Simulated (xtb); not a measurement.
## Polarizability calculation of Si$_{2}$H$_{6}$SO

The run: polarizability calculation of Si$_{2}$H$_{6}$SO, SMILES O[SiH2]S[SiH3]. Method and program: PTB (xtb 6.7.1 later snapshot).

The geometry comes from this level: PBE0-D4/def2-TZVP.

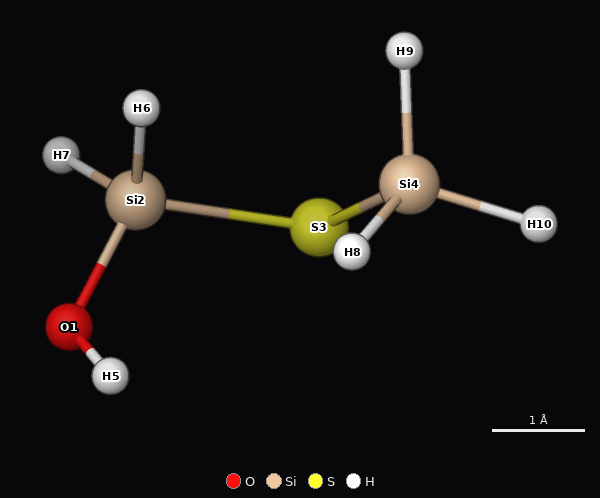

Fig. 1: The structure as given in the input (ball-and-stick view, seen at a tilt; atoms are numbered from 1 in the order of the input). Bond lengths as drawn: H–O 0.96 Å, H–Si 1.48 to 1.49 Å, O–Si 1.64 Å and S–Si 2.14 Å.

Input (mol.xyz)
```
10

O     -0.78770000     1.82740000    -1.31010000
Si     0.44540000     0.75620000    -1.16960000
S     -0.21860000    -1.25650000    -0.89200000
Si    -0.10730000    -1.27260000     1.24150000
H     -1.45270000     1.84180000    -0.61990000
H      1.32180000     1.09110000    -0.01490000
H      1.17730000     0.82570000    -2.45000000
H     -0.77570000    -0.07090000     1.80940000
H      1.29880000    -1.30120000     1.71380000
H     -0.81820000    -2.49230000     1.69480000
```

File xcontrol
```
$chrg 0
$spin 0
$end
```

Run on 1 thread of Arm Neoverse V1, 24 GiB of memory available, shared host.

Command:
```bash
xtb mol.xyz --alpha --ptb --input xcontrol | tee out.txt
```

Output
```
* xtb version 6.7.1
   ID    Z sym.   atoms
    1    8 O      1
    2   14 Si     2, 4
    3   16 S      3
    4    1 H      5-10

           -------------------------------------------------
          |                Calculation Setup                |
           -------------------------------------------------

          program call               : xtb mol.xyz --alpha --ptb --input xcontrol
          coordinate file            : mol.xyz
          omp threads                :                     1

           -------------------------------------------------
          |                      P T B                      |
           -------------------------------------------------

                              @@@ @

          ...................................................
          :                      SETUP                      :
          :.................................................:
          :  # atomic orbitals                  82          :
          :  # shells                           38          :
          :  # electrons                        26          :
          :  # open shells                       0          :
          :  max. iterations                     2          :
          :  Hamiltonian                       PTB          :
          :  PC potential                    false          :
          :  electronic temp.          300.0000000     K    :
          :  -> integral cutoff          0.2500000E+02      :
          :  verbosity level                     2          :
          ...................................................

          --- Calculation progress: ---
              1st iteration...
              2nd iteration...
          --- Two-step SCF done. ---

           -------------------------------------------------
          |                Property Printout                |
           -------------------------------------------------

    * Orbital Energies and Occupations

         #    Occupation            Energy/Eh            Energy/eV
      -------------------------------------------------------------
         1        2.0000           -1.1367742             -30.9332
         2        2.0000           -0.8804622             -23.9586
         3        2.0000           -0.7224374             -19.6585
         4        2.0000           -0.6976600             -18.9843
         5        2.0000           -0.5724629             -15.5775
         6        2.0000           -0.5199241             -14.1479
         7        2.0000           -0.4992394             -13.5850
         8        2.0000           -0.4512220             -12.2784
         9        2.0000           -0.4373472             -11.9008
        10        2.0000           -0.4296131             -11.6904
        11        2.0000           -0.3907547             -10.6330
        12        2.0000           -0.3752278             -10.2105
        13        2.0000           -0.3313550              -9.0166 (HOMO)
        14                          0.1413706               3.8469 (LUMO)
        15                          0.1429469               3.8898
        16                          0.1824197               4.9639
        17                          0.2035295               5.5383
        18                          0.2249585               6.1214
        19                          0.2603842               7.0854
        20                          0.2651863               7.2161
        21                          0.2785997               7.5811
        22                          0.3205008               8.7213
        23                          0.3319487               9.0328
        24                          0.3552841               9.6678
       ...                                ...                  ...
        82                        154.8742363            4214.3425
      -------------------------------------------------------------
                  HL-Gap            0.4727256 Eh           12.8635 eV
             Fermi-level            0.0000000 Eh            0.0000 eV

    * Atomic partial charges (q)     Shell populations (p)
    ------------------------------------------------------------------------------------
      #  sym   q                     1          2          3          4          5
    ------------------------------------------------------------------------------------
      1  O    -0.31343               1.08912    0.37856    3.47113    1.34366    0.03095
      2  Si    0.51710               0.63214    0.17818    1.66278    0.44010    0.56969
      3  S    -0.14386               1.20422    0.43089    3.37926    1.04418    0.08530
      4  Si    0.34187               0.68212    0.20268    1.87439    0.52925    0.36969
      5  H     0.03756               0.55275    0.09303    0.31666
      6  H    -0.09918               0.78387    0.24983    0.06548
      7  H    -0.07472               0.77441    0.23834    0.06197
      8  H    -0.09242               0.77987    0.24393    0.06862
      9  H    -0.09122               0.78136    0.24095    0.06891
     10  H    -0.08172               0.77469    0.23897    0.06806
    ------------------------------------------------------------------------------------
      total:   0.00000

Wiberg/Mayer (AO) data.
largest (>0.10) Wiberg bond orders for each atom

 ---------------------------------------------------------------------------
     #   Z sym  total        # sym  WBO       # sym  WBO       # sym  WBO
 ---------------------------------------------------------------------------
     1   8      2.121 --     5      1.061     2      0.972
     2  14      3.838 --     3      0.977     1      0.972     7      0.936
                             6      0.921
     3  16      2.178 --     2      0.977     4      0.955
     4  14      3.831 --    10      0.959     3      0.955     9      0.955
                             8      0.953
     5   1      1.138 --     1      1.061
     6   1      1.077 --     2      0.921
     7   1      1.049 --     2      0.936
     8   1      1.066 --     4      0.953
     9   1      1.060 --     4      0.955
    10   1      1.042 --     4      0.959
 ---------------------------------------------------------------------------

Topologies differ in total number of bonds
Writing topology from bond orders to xtbtopo.mol

 --------------------------------------
    Molecular dipole moment (a.u.)
    X        Y        Z
 --------------------------------------
   -0.2259  -0.0657   0.5615
 --------------------------------------
    Total dipole moment (a.u. / Debye):
    0.6088   1.5474

 --------------------------------------
    Molecular quadrupole tensor: (a.u.)
         X         Y         Z
    X    2.9845
    Y   -0.7775   -1.4332
    Z   -4.1726    5.1926   -1.5513

 --------------------------------------
    Numerical polarizability tensor: (a.u.)
         X         Y         Z
    X   56.3138    3.0930   -1.3256
    Y    3.0930   66.1135   -5.5475
    Z   -1.3256   -5.5475   69.5366
 --------------------------------------
    Total isotropic dipole polarizability (a.u. / Å³):
   63.9880   9.4820

------------------------------------------------------------------------
------------------------------------------------------------------------
 total:
 *  cpu-time:     0 d,  0 h,  0 min,  0.030 sec
 * ratio c/w:     1.000 speedup
 SCF:
 *  cpu-time:     0 d,  0 h,  0 min,  0.028 sec
 * ratio c/w:     1.000 speedup
```

Key numbers

```csv
quantity,value
outcome,converged
electrons treated,26
HOMO,−9.02 eV
LUMO,3.85 eV
dipole moment,1.55 D
peak memory,0.076 GiB
```
